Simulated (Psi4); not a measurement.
## Interaction calculation of CH$_{5}$AlBN (part 1 of 2)

CH$_{5}$AlBN, SMILES BC#N.[AlH3], computed with BLYP/def2-SVPD, RKS, dispersion D3(BJ) (Psi4 1.11).

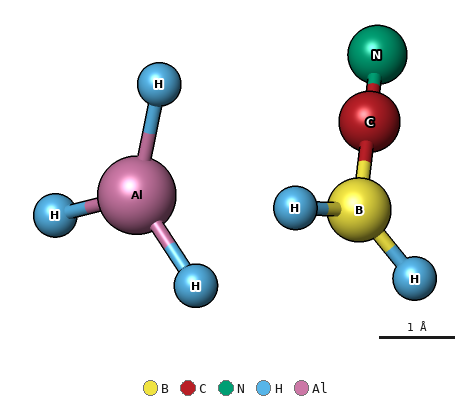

*The structure (ball-and-stick view, seen at a tilt). Sticks mark near contacts.*

Bond lengths as drawn: Al–H 1.59 Å, B–C 1.52 Å, B–H 1.19 Å and C–N 1.15 Å.

### Key numbers

| quantity | value |
| --- | --- |
| outcome | converged |
| basis functions | 124 |
| hardware | 1 thread of AMD EPYC (Zen 3), 24 GiB of memory available, shared host |
| wall time | 14 s |
| peak memory | 0.9 GiB |

### The input (ch5albn.inp)
```
memory 1600 mb

molecule mol {
  0 1
  B     -0.229160     0.456020    -0.333640
  C      0.342740    -0.681980     0.498960
  N      0.776540    -1.544880     1.130460
  H     -0.754260     0.202120    -1.369340
  H     -0.135860     1.568720     0.073560
  --
  0 1
  Al     2.461460     1.805480     0.215250
  H      1.387980     2.150210    -0.899880
  H      4.005880     1.803650    -0.144430
  H      1.990400     1.461370     1.689910
  symmetry c1
  no_reorient
  no_com
}

set {
  basis def2-SVPD
}

energy("blyp-d3bj", bsse_type='nocp')
print_variables()
```

Command:
```bash
psi4 ch5albn.inp ch5albn.out -n 1
```

### The program's output
```
Psi4 1.11 release

  //>>>>>>>>>>>>>>>>>>>>>>>>>>>>>>>>>>>//
  //   ManyBody Setup: N-Body Levels 2 //
  //<<<<<<<<<<<<<<<<<<<<<<<<<<<<<<<<<<<//

    Model chemistry "(auto)" (§A):          3
        Number of 1-body computations:      2 (nocp: 2, cp: 0, vmfc_compute: 0)
        Number of 2-body computations:      1 (nocp: 1, cp: 0, vmfc_compute: 0)

    -----------------------------------------------------------------------
                               Psi4 1.11 release

    h
    h
    h

    -----------------------------------------------------------------------

    Memory:     1.5 GiB
    Threads:    1
                ecpint, einsums, f̶o̶r̶t̶e̶, gauxc, gcp, g̶d̶m̶a̶, geometric, g̶p̶u̶_̶d̶f̶c̶c̶,
                i̶n̶t̶e̶g̶r̶a̶t̶o̶r̶x̶x̶, i̶p̶i̶, libefp, m̶d̶i̶, m̶p̶2̶d̶, m̶r̶c̶c̶, ooo,
                o̶p̶e̶n̶f̶e̶r̶m̶i̶o̶n̶p̶s̶i̶4̶, pcmsolver, p̶s̶i̶4̶f̶o̶c̶k̶c̶i̶, p̶s̶i̶x̶a̶s̶,
                p̶y̶e̶i̶n̶s̶u̶m̶s̶, r̶e̶s̶p̶, s̶i̶m̶i̶n̶t̶, s̶n̶s̶m̶p̶2̶,
                v̶2̶r̶d̶m̶_̶c̶a̶s̶s̶c̶f̶

   => Loading Basis Set <=

    Name: DEF2-SVPD
    Role: ORBITAL
    Keyword: BASIS

   => BLYP-D3(BJ): Empirical Dispersion <=

        s6 =       1.000000
        s8 =       2.699600
        a1 =       0.429800
        a2 =       4.235900

         ---------------------------------------------------------
                                   SCF
                              RKS Reference
                        1 Threads,   1525 MiB Core
         ---------------------------------------------------------

  ==> Geometry <==

    Molecular point group: c1
    Full point group: C1

    Geometry (in Bohr), charge = 0, multiplicity = 1:

       Center              X                  Y                   Z               Mass
    ------------   -----------------  -----------------  -----------------  -----------------
         B           -0.433049638910     0.861752907731    -0.630488224498    11.009305360000
         C            0.647684732239    -1.288755423040     0.942897747558    12.000000000000
         N            1.467447925463    -2.919400096697     2.136259795785    14.003074004430
         H           -1.425344827388     0.381951444478    -2.587677572634     1.007825032230
         H           -0.256738191405     2.964451167528     0.139008253789     1.007825032230

  Running in c1 symmetry.

  Rotational constants: A =      7.72246  B =      0.21991  C =      0.21382 [cm^-1]
  Rotational constants: A = 231513.40507  B =   6592.76412  C =   6410.22144 [MHz]
  Nuclear repulsion =   46.207232349375623

  Charge       = 0
  Multiplicity = 1
  Electrons    = 20
  Nalpha       = 10
  Nbeta        = 10

  ==> Algorithm <==

  SCF Algorithm Type is DF.
  DIIS enabled.
  MOM disabled.
  Fractional occupation disabled.
  Guess Type is SAD.
  Energy threshold   = 1.00e-06
  Density threshold  = 1.00e-06
  Integral threshold = 1.00e-12

  ==> Primary Basis <==

  Basis Set: DEF2-SVPD
    Blend: DEF2-SVPD
    Number of shells: 32
    Number of basis functions: 76
    Number of Cartesian functions: 82
    Spherical Harmonics?: true
    Max angular momentum: 2

  ==> DFT Potential <==

   => LibXC <=

    Version 7.1.2

   => Composite Functional: BLYP-D3BJ2B <=

    BLYP GGA Exchange-Correlation Functional

    Deriv               =              1
    GGA                 =           TRUE
    Meta                =          FALSE

    Exchange Hybrid     =          FALSE
    MP2 Hybrid          =          FALSE

   => Exchange Functionals <=

    1.0000     XC_GGA_X_B88

   => Correlation Functionals <=

    1.0000     XC_GGA_C_LYP

   => LibXC Density Thresholds  <==

    XC_GGA_C_LYP:  1.00E-14
    XC_GGA_X_B88:  1.00E-15

   => Molecular Quadrature <=

    Radial Scheme          =       TREUTLER
    Pruning Scheme         =           NONE
    Nuclear Scheme         =       TREUTLER

    Blocking Scheme        =         OCTREE
    BS radius alpha        =              1
    Pruning alpha          =              1
    Radial Points          =             75
    Spherical Points       =            302
    Total Points           =         109935
    Total Blocks           =            880
    Max Points             =            256
    Max Functions          =             76
    Weights Tolerance      =       1.00E-15

   => Loading Basis Set <=

    Name: (DEF2-SVPD AUX)
    Role: JKFIT
    Keyword: DF_BASIS_SCF

  ==> Integral Setup <==

  DFHelper Memory: AOs need 0.013 GiB; user supplied 0.895 GiB.
  SCF_SUBTYPE=INCORE selected. In-core MEM_DF algorithm will be used.
  Using in-core AOs.

  ==> MemDFJK: Density-Fitted J/K Matrices <==

    J tasked:                   Yes
    K tasked:                    No
    wK tasked:                   No
    Memory [MiB]:               916
    Algorithm:                 Core
    Schwarz Cutoff:           1E-12
    Mask sparsity (%):       0.1039
    Fitting Condition:        1E-10

   => Auxiliary Basis Set <=

  Basis Set: (DEF2-SVPD AUX)
    Blend: DEF2-UNIVERSAL-JKFIT
    Number of shells: 87
    Number of basis functions: 263
    Number of Cartesian functions: 311
    Spherical Harmonics?: true
    Max angular momentum: 4

  Cached 100.0% of DFT collocation blocks in 0.222 [GiB].

  Minimum eigenvalue in the overlap matrix is 4.1976587285E-04.
  Reciprocal condition number of the overlap matrix is 6.0652740110E-05.
    Using symmetric orthogonalization.

  ==> Pre-Iterations <==

  SCF Guess: Superposition of Atomic Densities via on-the-fly atomic UHF (no occupation information).

   -------------------------
    Irrep   Nso     Nmo
   -------------------------
     A         76      76
   -------------------------
    Total      76      76
   -------------------------

  ==> Iterations <==

                           Total Energy        Delta E     RMS |[F,P]|

   @DF-RKS iter SAD:  -118.11096349546548   -1.18111e+02   0.00000e+00
   @DF-RKS iter   1:  -118.58602950821499   -4.75066e-01   6.75629e-03 DIIS/ADIIS
   @DF-RKS iter   2:  -118.40910007781940    1.76929e-01   1.01047e-02 DIIS/ADIIS
   @DF-RKS iter   3:  -118.64633080508654   -2.37231e-01   5.94855e-03 DIIS/ADIIS
   @DF-RKS iter   4:  -118.74712771043130   -1.00797e-01   1.17363e-03 DIIS/ADIIS
   @DF-RKS iter   5:  -118.75081752785775   -3.68982e-03   3.38320e-04 DIIS/ADIIS
   @DF-RKS iter   6:  -118.75123434713878   -4.16819e-04   5.76246e-05 DIIS
   @DF-RKS iter   7:  -118.75124699678922   -1.26497e-05   8.97452e-06 DIIS
   @DF-RKS iter   8:  -118.75124723447584   -2.37687e-07   6.31087e-07 DIIS
  Energy and wave function converged.

  ==> Post-Iterations <==

   Electrons on quadrature grid:
      Ntotal   =   20.0000018278 ; deviation = 1.828e-06

    Orbital Energies [Eh]
    ---------------------

    Doubly Occupied:

       1A    -14.050836     2A     -9.966279     3A     -6.610817
       4A     -0.835361     5A     -0.553281     6A     -0.399633
       7A     -0.370585     8A     -0.339516     9A     -0.327441
      10A     -0.305676

    Virtual:

      11A     -0.155841    12A     -0.026081    13A      0.001592
      14A      0.024813    15A      0.049895    16A      0.073276
      17A      0.089681    18A      0.105213    19A      0.108848
      20A      0.136753    21A      0.147120    22A      0.203914
      23A      0.207022    24A      0.211557    25A      0.239241
      26A      0.253933    27A      0.267620    28A      0.274819
      29A      0.281605    30A      0.292924    31A      0.306343
      32A      0.320691    33A      0.340832    34A      0.352823
      35A      0.374467    36A      0.410749    37A      0.428905
      38A      0.494000    39A      0.519768    40A      0.530935
      41A      0.538791    42A      0.573352    43A      0.594427
      44A      0.651692    45A      0.693203    46A      0.720061
      47A      0.764190    48A      0.858051    49A      0.902824
      50A      0.970549    51A      1.054288    52A      1.092009
      53A      1.102826    54A      1.115816    55A      1.194643
      56A      1.200944    57A      1.332084    58A      1.388114
      59A      1.483247    60A      1.522730    61A      1.601414
      62A      1.683406    63A      1.705178    64A      1.721133
      65A      1.852123    66A      1.926993    67A      2.007701
      68A      2.111204    69A      2.347640    70A      2.351397
      71A      2.482167    72A      2.554601    73A      2.774500
      74A      2.873265    75A      3.012748    76A      3.439465

    Final Occupation by Irrep:
              A
    DOCC [    10 ]
    NA   [    10 ]
    NB   [    10 ]

  @DF-RKS Final Energy:  -118.75124723447584

   => Energetics <=

    Nuclear Repulsion Energy =             46.2072323493756230
    One-Electron Energy =                -250.1593630615155917
    Two-Electron Energy =                 102.1746503680617195
    DFT Exchange-Correlation Energy =     -16.9688962260608776
    Empirical Dispersion Energy =          -0.0048706643367189
    VV10 Nonlocal Energy =                  0.0000000000000000
    Total Energy =                       -118.7512472344758407

Computation Completed

Properties will be evaluated at   0.000000,   0.000000,   0.000000 [a0]

Properties computed using the SCF density matrix

 Multipole Moments:

 ------------------------------------------------------------------------------------
     Multipole            Electronic (a.u.)      Nuclear  (a.u.)        Total (a.u.)
 ------------------------------------------------------------------------------------

 L = 1.  Multiply by 2.5417464519 to convert [e a0] to [Debye]
 Dipole X            :        -10.6932427           10.3109127           -0.3823301
 Dipole Y            :         21.2739003          -20.5131661            0.7607342
 Dipole Z            :        -15.5667133           15.0100946           -0.5566186
 Magnitude           :                                                    1.0172105

 ------------------------------------------------------------------------------------

	total time  =          2 seconds =       0.03 minutes

    Psi4 run time: 0:00:02.65

    -----------------------------------------------------------------------
                               Psi4 1.11 release

    h
    h
    h

    -----------------------------------------------------------------------

    Memory:     1.5 GiB
    Threads:    1
                ecpint, einsums, f̶o̶r̶t̶e̶, gauxc, gcp, g̶d̶m̶a̶, geometric, g̶p̶u̶_̶d̶f̶c̶c̶,
                i̶n̶t̶e̶g̶r̶a̶t̶o̶r̶x̶x̶, i̶p̶i̶, libefp, m̶d̶i̶, m̶p̶2̶d̶, m̶r̶c̶c̶, ooo,
                o̶p̶e̶n̶f̶e̶r̶m̶i̶o̶n̶p̶s̶i̶4̶, pcmsolver, p̶s̶i̶4̶f̶o̶c̶k̶c̶i̶, p̶s̶i̶x̶a̶s̶,
                p̶y̶e̶i̶n̶s̶u̶m̶s̶, r̶e̶s̶p̶, s̶i̶m̶i̶n̶t̶, s̶n̶s̶m̶p̶2̶,
                v̶2̶r̶d̶m̶_̶c̶a̶s̶s̶c̶f̶

  ==> Geometry <==

    Molecular point group: c1
    Full point group: C1

    Geometry (in Bohr), charge = 0, multiplicity = 1:

       Center              X                  Y                   Z               Mass
    ------------   -----------------  -----------------  -----------------  -----------------
         AL           4.651485268769     3.411862724992     0.406763548505    26.981538530000
         H            2.622902067613     4.063308012221    -1.700526745777     1.007825032230
         H            7.570016091449     3.408404526182    -0.272933144300     1.007825032230
         H            3.761310880111     2.761589067960     3.193467076672     1.007825032230

  Running in c1 symmetry.

  Rotational constants: A =      3.16819  B =      0.05919  C =      0.05872 [cm^-1]
  Rotational constants: A =  94979.81376  B =   1774.56894  C =   1760.45922 [MHz]
  Nuclear repulsion =   13.592207230960248

  Charge       = 0
  Multiplicity = 1
  Electrons    = 16
  Nalpha       = 8
  Nbeta        = 8

  ==> Primary Basis <==

  Basis Set: DEF2-SVPD
    Blend: DEF2-SVPD
    Number of shells: 22
    Number of basis functions: 48
    Number of Cartesian functions: 50
    Spherical Harmonics?: true
    Max angular momentum: 2

   => Molecular Quadrature <=

    Radial Scheme          =       TREUTLER
    Pruning Scheme         =           NONE
    Nuclear Scheme         =       TREUTLER

    Blocking Scheme        =         OCTREE
    BS radius alpha        =              1
    Pruning alpha          =              1
    Radial Points          =             75
    Spherical Points       =            302
    Total Points           =          88488
    Total Blocks           =            723
    Max Points             =            256
    Max Functions          =             48
    Weights Tolerance      =       1.00E-15

  ==> Integral Setup <==

  DFHelper Memory: AOs need 0.004 GiB; user supplied 0.998 GiB.
  SCF_SUBTYPE=INCORE selected. In-core MEM_DF algorithm will be used.
  Using in-core AOs.
```
